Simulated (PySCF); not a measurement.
Run report: C₅H₁₁PSi, NMR shielding calculation

The run: NMR shielding calculation of C₅H₁₁PSi. Method and program: GIAO PBE0/pcSseg-1 NMR shielding, non-relativistic, gas phase (PySCF 2.14.0).

The geometry comes from this level: GFN2-xTB. Figures and captions count atoms from 1; the log counts them from 0 in places.

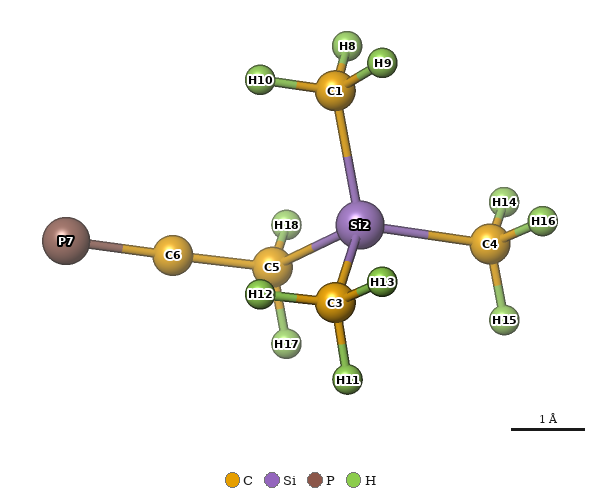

Fig. 1: The input geometry (ball-and-stick view, seen at a tilt; atoms are numbered from 1 in the order of the input).

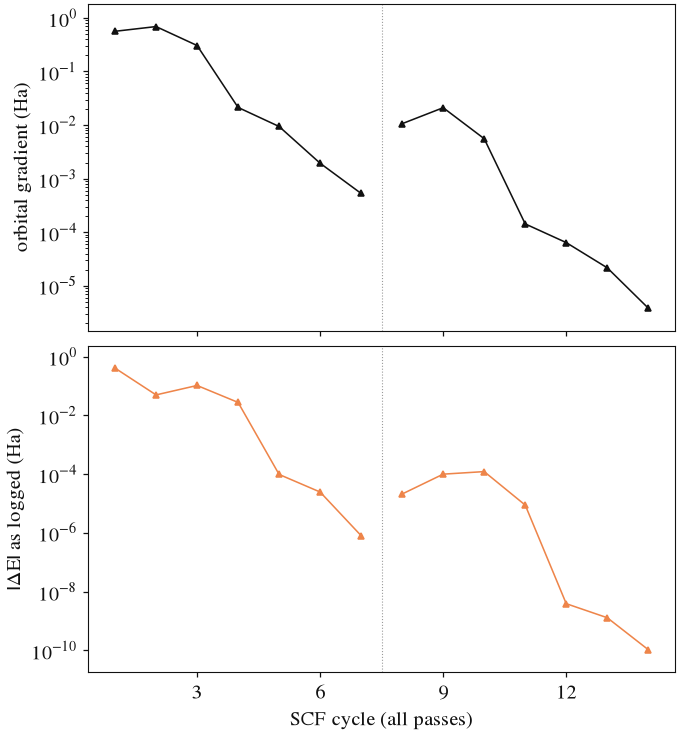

Fig. 2: Convergence of the self-consistent field: orbital gradient and size of the energy change against the SCF cycle. The dotted line marks the change from a coarse to the final integration grid. The first 7 cycles use a coarse grid, the final grid takes over at cycle 8, and the field converges after 14 cycles in all.

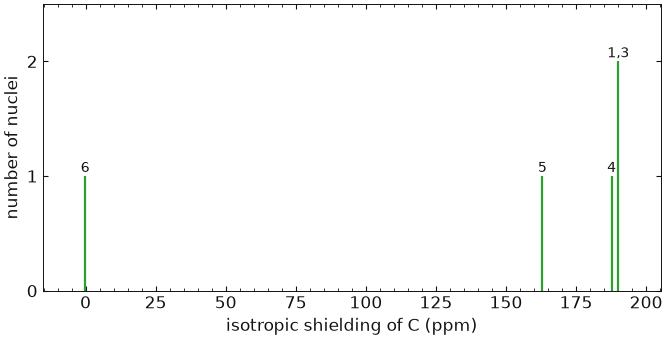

Fig. 3: Isotropic shieldings of the carbon nuclei in this fixed geometry, labelled by atom number; shielding grows to the right, so chemical shift grows to the left. The least shielded is C6 (−0.1 ppm), the most shielded C3 (190.1 ppm).

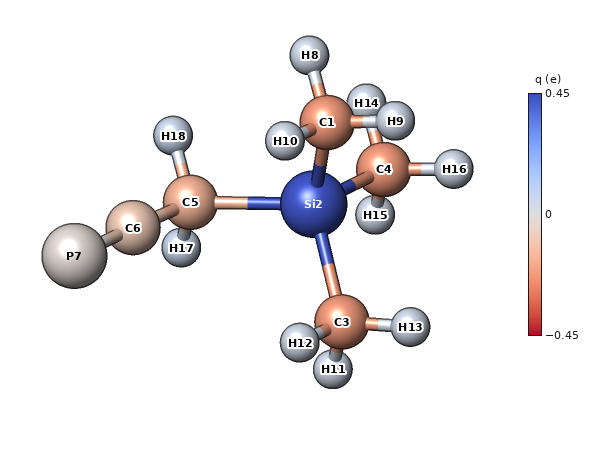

Fig. 4: Hirshfeld charges, as the colour of each atom (ball-and-stick view, seen at a tilt; atoms are numbered from 1 in the order of the input). By element: C −0.22 to −0.08, Si +0.43, P −0.02 and H +0.04 to +0.06 e.

The input that produced these results follows, with the program's output.

Input
```
{"job": {"kind": "nmr", "xc": "PBE0", "basis": "pcSseg-1"}, "charge": 0, "multiplicity": 1}
C     -0.507473     0.072674     1.839986
Si    -0.263495    -0.047248    -0.045000
C     -0.342799     1.675014    -0.854059
C     -1.537896    -1.230124    -0.826766
C      1.494506    -0.789479    -0.377877
C      2.516712     0.040819     0.177893
P      3.577169     0.989754     0.803130
H     -0.434969    -0.901658     2.314806
H     -1.479428     0.487050     2.089885
H      0.248680     0.711366     2.287366
H     -0.179226     1.620464    -1.926594
H      0.417771     2.331190    -0.440807
H     -1.307879     2.145995    -0.693516
H     -1.477338    -2.225404    -0.396809
H     -1.391625    -1.325300    -1.898491
H     -2.548078    -0.867075    -0.666703
H      1.650047    -0.891206    -1.455135
H      1.556560    -1.790513     0.057033
```

The first line tells a small driver script what to run in PySCF; the rest is the geometry in Å.

Command:
```bash
OMP_NUM_THREADS=1 python <driver script> task.json out
```

Log
```
coarse grid: 15504 points
cycle   1  E = -827.3257212272  dE =  4.031e-01  |g| = 5.627e-01  |ddm| = 3.832e+00
cycle   2  E = -827.2763145288  dE =  4.941e-02  |g| = 6.894e-01  |ddm| = 9.881e-01
cycle   3  E = -827.3797087141  dE = -1.034e-01  |g| = 3.056e-01  |ddm| = 7.403e-01
cycle   4  E = -827.4071194327  dE = -2.741e-02  |g| = 2.133e-02  |ddm| = 2.665e-01
cycle   5  E = -827.4072163047  dE = -9.687e-05  |g| = 9.407e-03  |ddm| = 3.412e-02
cycle   6  E = -827.4072407004  dE = -2.440e-05  |g| = 1.939e-03  |ddm| = 1.244e-02
cycle   7  E = -827.4072414970  dE = -7.967e-07  |g| = 5.290e-04  |ddm| = 2.018e-03
final grid: 138984 points
cycle   8  E = -827.4485675133  dE = -2.092e-05  |g| = 1.062e-02  |ddm| = 2.790e-02
cycle   9  E = -827.4484683808  dE =  9.913e-05  |g| = 2.110e-02  |ddm| = 2.566e-02
cycle  10  E = -827.4485893816  dE = -1.210e-04  |g| = 5.566e-03  |ddm| = 2.119e-02
cycle  11  E = -827.4485981479  dE = -8.766e-06  |g| = 1.430e-04  |ddm| = 4.601e-03
cycle  12  E = -827.4485981517  dE = -3.860e-09  |g| = 6.407e-05  |ddm| = 2.886e-04
cycle  13  E = -827.4485981530  dE = -1.284e-09  |g| = 2.166e-05  |ddm| = 1.092e-04
cycle  14  E = -827.4485981531  dE = -1.048e-10  |g| = 3.829e-06  |ddm| = 2.515e-05
converged SCF energy = -827.4485981531

GIAO shielding tensors (ppm)
atom      isotropic    diamagn.    paramagn.     s11        s22        s33       span
  0 C      190.067     255.293     -65.226    184.002    188.328    197.871     13.869
  1 Si     343.211     881.150    -537.939    335.933    337.579    356.122     20.189
  2 C      190.077     255.291     -65.214    184.014    188.297    197.920     13.906
  3 C      187.689     254.852     -67.163    183.987    185.213    193.866      9.879
  4 C      162.991     255.426     -92.436    136.312    156.284    196.375     60.063
  5 C       -0.124     265.684    -265.808   -156.539   -146.840    303.006    459.546
  6 P      347.341     971.605    -624.264     65.239    112.034    864.751    799.512
  7 H       31.732      31.810      -0.078     27.667     28.415     39.113     11.446
  8 H       31.718      31.595       0.123     27.310     28.866     38.979     11.669
  9 H       30.858      32.476      -1.618     25.713     29.675     37.186     11.473
 10 H       31.733      31.808      -0.075     27.670     28.410     39.119     11.450
 11 H       30.857      32.480      -1.623     25.705     29.675     37.191     11.485
 12 H       31.715      31.592       0.122     27.308     28.866     38.971     11.663
 13 H       31.731      31.440       0.291     27.151     29.317     38.726     11.575
 14 H       31.730      31.437       0.293     27.151     29.312     38.727     11.576
 15 H       31.610      31.148       0.463     27.163     28.834     38.834     11.671
 16 H       29.478      30.404      -0.926     24.552     29.388     34.493      9.941
 17 H       29.486      30.403      -0.917     24.559     29.384     34.515      9.956
```

Key numbers

- outcome: converged
- total energy: −827.448598 hartree
- HOMO: −6.94 eV
- LUMO: −0.80 eV
- dipole moment: 2.37 D
- isotropic shielding, C: −0.1 to 190.1 ppm
- isotropic shielding, Si: 343.2 ppm
- isotropic shielding, P: 347.3 ppm
- isotropic shielding, H: 29.5 to 31.7 ppm
- hardware: 1 CPU thread, shared host
- wall time: 20 s
- peak memory: 0.78 GiB

Hardware: one thread of AMD EPYC 9R14. The machine was shared with other jobs.
